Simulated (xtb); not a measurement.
# C3H8ClNSi (SMILES C=C[Si](C)(N)Cl) at GFN2-xTB

Aim: the vertical ionisation energy of C3H8ClNSi at GFN2-xTB, from 2 runs. 

The results are computed with xtb 6.7.1 later snapshot.

## (1) The system as given

C3H8ClNSi: 14 atoms, total charge 0, spin state singlet. As SMILES, `C=C[Si](C)(N)Cl`. The shape was relaxed beforehand at GFN2-xTB. This is one conformer, not always the lowest.

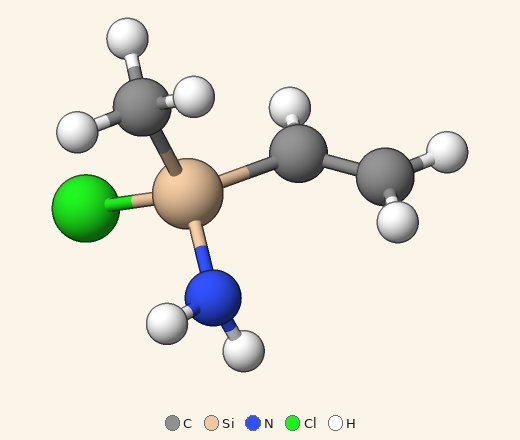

Viewed from a chosen angle; carbon grey, silicon light orange, nitrogen blue, chlorine green, hydrogen white.

## (2) The charge distribution at GFN2-xTB

The input, xcontrol:

```
$cube
   step=0.35
$write
   density=true
$end
```

The input, start.xyz:

```xyz
14

C     -2.21867400    -0.26341700     0.49745200
C     -1.36503500    -0.42112800    -0.50151600
Si     0.39993000     0.24024400    -0.51185600
C      1.69634500    -1.01609000     0.07522500
N      0.46400200     1.58665600     0.56267900
Cl     0.82999600     0.73602100    -2.46151400
H     -1.94468500     0.27520600     1.38913700
H     -3.22197000    -0.66069900     0.47061500
H     -1.69132100    -0.97190400    -1.37556500
H      1.68115000    -1.91158000    -0.53818500
H      1.50902400    -1.31319500     1.10148100
H      2.69928400    -0.60250200     0.02419100
H     -0.20863600     2.32958400     0.46239100
H      1.35759000     1.96350400     0.83416400
```

Started as:

```
$ xtb start.xyz --chrg 0 --gfn 2 --input xcontrol --parallel 1 | tee run.log
```

Output:

```text
* xtb version 6.7.1
[...]
          :  # basis functions                  44          :
[...]
          :  # electrons                        36          :
[...]
          :  Hamiltonian                  GFN2-xTB          :
[...]
          :  net charge                          0          :
          :  unpaired electrons                  0          :
[...]
   *** convergence criteria satisfied after 15 iterations ***
[...]
         ::                     SUMMARY                     ::
         :::::::::::::::::::::::::::::::::::::::::::::::::::::
         :: total energy             -19.711802091554 Eh    ::
         :: gradient norm              0.000239582627 Eh/a0 ::
         :: HOMO-LUMO gap              4.415811607588 eV    ::
         ::.................................................::
         :: SCC energy               -19.955067992014 Eh    ::
         :: -> isotropic ES            0.036156505241 Eh    ::
         :: -> anisotropic ES          0.004321642906 Eh    ::
         :: -> anisotropic XC          0.010432880432 Eh    ::
         :: -> dispersion             -0.010040192895 Eh    ::
         :: repulsion energy           0.243265900460 Eh    ::
         :: add. restraining           0.000000000000 Eh    ::
         :: total charge              -0.000000000000 e     ::
         :::::::::::::::::::::::::::::::::::::::::::::::::::::
[...]
        18        2.0000           -0.3948374             -10.7441 (HOMO)
        19                         -0.2325593              -6.3283 (LUMO)
[...]
     #   Z          covCN         q      C6AA      α(0)
     1   6          2.850    -0.079    29.976     8.973
     2   6          2.783    -0.126    31.197     9.149
     3  14          3.393     0.542   106.393    20.344
     4   6          3.650    -0.199    24.804     7.154
     5   7          2.541    -0.398    30.346     8.181
     6  17          0.803    -0.296   108.516    15.936
     7   1          0.926     0.040     2.454     2.449
     8   1          0.926     0.040     2.454     2.450
     9   1          0.925     0.037     2.486     2.465
    10   1          0.925     0.037     2.484     2.465
    11   1          0.925     0.038     2.479     2.462
    12   1          0.925     0.038     2.471     2.458
    13   1          0.861     0.163     1.318     1.798
    14   1          0.861     0.165     1.306     1.790
[...]
     #   Z sym  total        # sym  WBO       # sym  WBO       # sym  WBO
 ---------------------------------------------------------------------------
     1   6      3.991 --     2      2.002     7      0.980     8      0.974
     2   6      3.980 --     1      2.002     9      0.975     3      0.875
     3  14      3.934 --     5      1.134     6      0.977     4      0.879
                             2      0.875
     4   6      3.985 --    11      0.992    10      0.990    12      0.988
                             3      0.879
     5   7      3.199 --     3      1.134    13      0.961    14      0.960
     6  17      1.132 --     3      0.977
     7   1      0.998 --     1      0.980
     8   1      0.998 --     1      0.974
     9   1      0.999 --     2      0.975
    10   1      0.999 --     4      0.990
    11   1      0.999 --     4      0.992
[...]
molecular dipole:
                 x           y           z       tot (Debye)
 q only:       -0.111       0.121       0.934
   full:       -0.073       0.106       0.880       2.261
molecular quadrupole (traceless):
[...]
          | TOTAL ENERGY              -19.711802091554 Eh   |
          | GRADIENT NORM               0.000239582627 Eh/α |
          | HOMO-LUMO GAP               4.415811607588 eV   |
           -------------------------------------------------
[...]
```

Standard error:

```text
normal termination of xtb
```

It took 1.5 s on 1 thread of Arm Neoverse N1, shared host.

Atomic charges (e):

```tsv
atom	Mulliken
C1	-0.079
C2	-0.126
Si3	+0.542
C4	-0.199
N5	-0.398
Cl6	-0.296
H7	+0.040
H8	+0.040
H9	+0.037
H10	+0.037
H11	+0.038
H12	+0.038
H13	+0.163
H14	+0.165
```

## (3) The doublet cation

The input, xtb.inp:

```
$cube
   step=0.4
$write
   density=true
   spin density=true
$end
```

The input, input.xyz:

```xyz
14
start
C     -2.21867400    -0.26341700     0.49745200
C     -1.36503500    -0.42112800    -0.50151600
Si     0.39993000     0.24024400    -0.51185600
C      1.69634500    -1.01609000     0.07522500
N      0.46400200     1.58665600     0.56267900
Cl     0.82999600     0.73602100    -2.46151400
H     -1.94468500     0.27520600     1.38913700
H     -3.22197000    -0.66069900     0.47061500
H     -1.69132100    -0.97190400    -1.37556500
H      1.68115000    -1.91158000    -0.53818500
H      1.50902400    -1.31319500     1.10148100
H      2.69928400    -0.60250200     0.02419100
H     -0.20863600     2.32958400     0.46239100
H      1.35759000     1.96350400     0.83416400
```

Started as:

```
$ xtb input.xyz -I xtb.inp -c 1 --uhf 1 --gfn2 -P 1 | tee run.log
```

Output:

```text
* xtb version 6.7.1
[...]
          :  # basis functions                  44          :
[...]
          :  # electrons                        35          :
[...]
          :  Hamiltonian                  GFN2-xTB          :
[...]
          :  net charge                          1          :
          :  unpaired electrons                  1          :
[...]
   *** convergence criteria satisfied after 21 iterations ***
[...]
         ::                     SUMMARY                     ::
         :::::::::::::::::::::::::::::::::::::::::::::::::::::
         :: total energy             -19.222853321921 Eh    ::
         :: gradient norm              0.049539415788 Eh/a0 ::
         :: HOMO-LUMO gap              4.302578886902 eV    ::
         ::.................................................::
         :: SCC energy               -19.466119222381 Eh    ::
         :: -> isotropic ES            0.108296018833 Eh    ::
         :: -> anisotropic ES         -0.013599995850 Eh    ::
         :: -> anisotropic XC          0.009828041515 Eh    ::
         :: -> dispersion             -0.008913042353 Eh    ::
         :: repulsion energy           0.243265900460 Eh    ::
         :: add. restraining           0.000000000000 Eh    ::
         :: total charge               1.000000000000 e     ::
         :::::::::::::::::::::::::::::::::::::::::::::::::::::
[...]
        18        1.1640           -0.5839294             -15.8895 (HOMO)
        19                         -0.4258126             -11.5870 (LUMO)
[...]
     #   Z          covCN         q      C6AA      α(0)
     1   6          2.850    -0.064    29.589     8.915
     2   6          2.783    -0.082    30.030     8.976
     3  14          3.393     0.580   105.397    20.248
     4   6          3.650    -0.191    24.619     7.127
     5   7          2.541    -0.341    28.814     7.972
     6  17          0.803    -0.056   100.778    15.357
     7   1          0.926     0.121     1.607     1.982
     8   1          0.926     0.152     1.377     1.835
     9   1          0.925     0.125     1.574     1.962
    10   1          0.925     0.103     1.761     2.075
    11   1          0.925     0.105     1.741     2.063
    12   1          0.925     0.107     1.718     2.050
    13   1          0.861     0.217     1.022     1.584
    14   1          0.861     0.224     0.993     1.561
[...]
     #   Z sym  total        # sym  WBO       # sym  WBO       # sym  WBO
 ---------------------------------------------------------------------------
     1   6      3.955 --     2      2.044     7      0.932     8      0.887
     2   6      3.877 --     1      2.044     9      0.925     3      0.716
     3  14      3.881 --     5      1.162     6      1.080     4      0.791
                             2      0.716
     4   6      3.906 --    10      0.969    11      0.968    12      0.958
                             3      0.791
     5   7      3.159 --     3      1.162    13      0.931    14      0.928
     6  17      1.355 --     3      1.080
     7   1      0.976 --     1      0.932
     8   1      0.955 --     1      0.887
     9   1      0.973 --     2      0.925
    10   1      0.989 --     4      0.969
    11   1      0.988 --     4      0.968
[...]
molecular dipole:
                 x           y           z       tot (Debye)
 q only:       -0.188       0.302       0.114
   full:       -0.113       0.395      -0.364       1.395
molecular quadrupole (traceless):
[...]
          | TOTAL ENERGY              -19.222853321921 Eh   |
          | GRADIENT NORM               0.049539415788 Eh/α |
          | HOMO-LUMO GAP               4.302578886902 eV   |
           -------------------------------------------------
[...]
```

Standard error:

```text
normal termination of xtb
```

Wall time 1.1 s (1 thread of Arm Neoverse N1, shared host).

Atomic charges (e):

```tsv
atom	Mulliken
C1	-0.064
C2	-0.082
Si3	+0.580
C4	-0.191
N5	-0.341
Cl6	-0.056
H7	+0.121
H8	+0.152
H9	+0.125
H10	+0.103
H11	+0.105
H12	+0.107
H13	+0.217
H14	+0.224
```

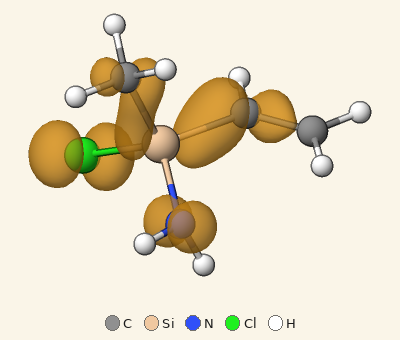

Spin density, surfaces at ±0.03 e/Å³.

## (4) Summary of results

At GFN2-xTB:

| quantity | value |
| --- | --- |
| singlet C3H8ClNSi: total energy | -19.71180 Eh |
| singlet C3H8ClNSi: dipole moment | 2.26 D |
| singlet C3H8ClNSi: HOMO energy | -10.74 eV |
| singlet C3H8ClNSi: LUMO energy | -6.33 eV |
| singlet C3H8ClNSi: HOMO–LUMO gap | 4.42 eV |
| singlet C3H8ClNSi: dispersion energy | -26.36 kJ/mol |
| singlet C3H8ClNSi: mean polarisability (D4 model) | 88.1 bohr³ |
| doublet cation: total energy | -19.22285 Eh |
| doublet cation: HOMO energy (partly filled) | -15.89 eV |
| doublet cation: LUMO energy | -11.59 eV |
| doublet cation: dispersion energy | -23.40 kJ/mol |
| doublet cation: mean polarisability (D4 model) | 83.7 bohr³ |
| vertical ionisation energy (to the doublet cation) | 13.305 eV |

In words: Removing an electron at fixed nuclei costs 13.30 eV (307 kcal/mol). xTB total energies overstate such differences by several eV unless an empirical shift is taken off; none is applied here. Mulliken charges (doublet cation) run from -0.34 on N5 to +0.58 on Si3.
